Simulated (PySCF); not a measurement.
```xyz
15
charge 0, multiplicity 1
C     0.1659   -1.3622   -0.4509
C    -0.0896   -0.0179    0.2284
C    -0.8898    0.9057   -0.6881
C     1.2224    0.6363    0.6360
O    -0.7989   -0.2221    1.4401
H     0.7540   -1.2469   -1.3743
H     0.7103   -2.0325    0.2306
H    -0.7864   -1.8486   -0.7210
H    -1.0984    1.8574   -0.1771
H    -0.3488    1.1202   -1.6224
H    -1.8544    0.4451   -0.9600
H     1.8466    0.8552   -0.2427
H     1.7825   -0.0275    1.3108
H     1.0234    1.5762    1.1716
H    -1.6390   -0.6384    1.2190
```

What structure does this define?

The molecule is C₄H₁₀O. Its SMILES string is `CC(C)(C)O`. It has no ring. Among its groups: alcohol. Coordination: 4 C tetrahedral; 1 O bent.

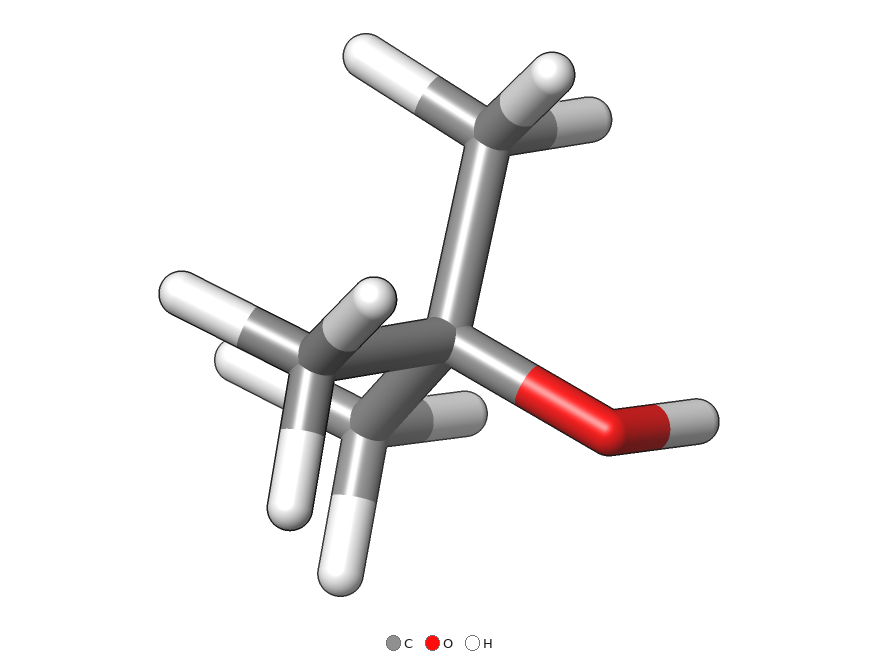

The picture comes from a calculation with PySCF.

The TDDFT PBE0/aug-cc-pVDZ run behind this (15 atoms in its input) took 23 s on one thread (processor not recorded).
